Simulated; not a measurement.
System: CoPb, space group R-3m (No. 166) (cell built by us, not taken from a database).

The given structure:
```
CELL_PARAMETERS angstrom
1.49298 1.49298 3.85624
1.49298 3.85624 1.49298
3.85624 1.49298 1.49298
ATOMIC_POSITIONS crystal
Co 0.00000 0.00000 0.00000
Pb 0.50000 0.50000 0.50000
```

How it was computed, with an electronic-structure code: several magnetic starts of one crystal ranked at fixed atoms, signs over the magnetic atoms (u up, d down), a propagation vector with a half doubling the cell with reversed moments; plane-wave DFT of a periodic cell. Level: PBE.

```csv
setting,value
cell charge,0 e
exact exchange fraction,0
dispersion correction,none
potentials,PAW default
wave cutoff,420 eV
k mesh,18x18x18
k shift,none
occupation rule,Gaussian
occupation width,0.1 eV
```

The k mesh is that of the cell as given; doubled cells use half as many points along the doubled vectors; key: 1 = non-magnetic; 2 = ferromagnetic; 3 = parallel large; 4 = antiferromagnetic doubled q=(0 0 1/2); 5 = parallel small.

Predict the energy above the lowest of each magnetic start.

No. 5 ended non-magnetic. Among these starts the lowest are no. 2 and no. 3, which are equal within what the calculation resolves; the next, no. 4, is 15.7 meV/atom higher.

```json
{"magnetic start": "no. 1", "energy above the lowest (meV/atom)": "28.4", "largest site moment (μB)": "0.000", "final order": "non-magnetic"}
{"magnetic start": "no. 2", "energy above the lowest (meV/atom)": "0.0", "largest site moment (μB)": "1.288", "final order": "ferromagnetic"}
{"magnetic start": "no. 3", "energy above the lowest (meV/atom)": "0.0", "largest site moment (μB)": "1.288", "final order": "ferromagnetic"}
{"magnetic start": "no. 4", "energy above the lowest (meV/atom)": "15.7", "largest site moment (μB)": "0.961", "final order": "antiferromagnetic"}
{"magnetic start": "no. 5", "energy above the lowest (meV/atom)": "28.4", "largest site moment (μB)": "0.000", "final order": "non-magnetic"}
```

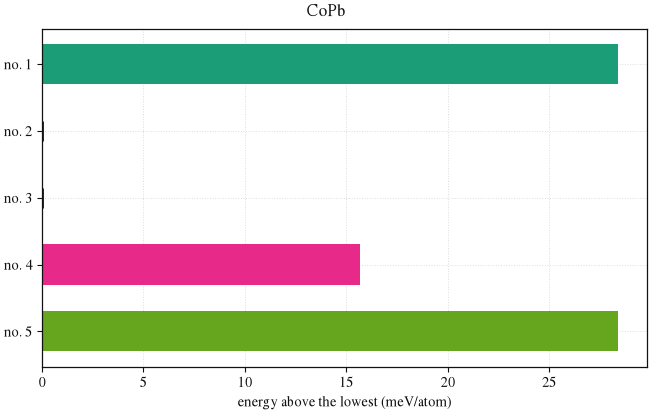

Caveats: in some of the runs the starting moments died away; the state may not be the lowest.

Cost: 5 timed runs behind this (PBE single point; inputs of 2 to 4 atoms) needed 42 s to 10 min of wall time each (median 3.4 min), on one thread of Arm Neoverse N1. Launch command: `dft run input.yaml --threads 1 --pin off --max-ram 2560MiB --backend cpu --events-out ev --progress --plain --runs-dir out`. The hosts were shared, so the times are rough. The program was a development build.
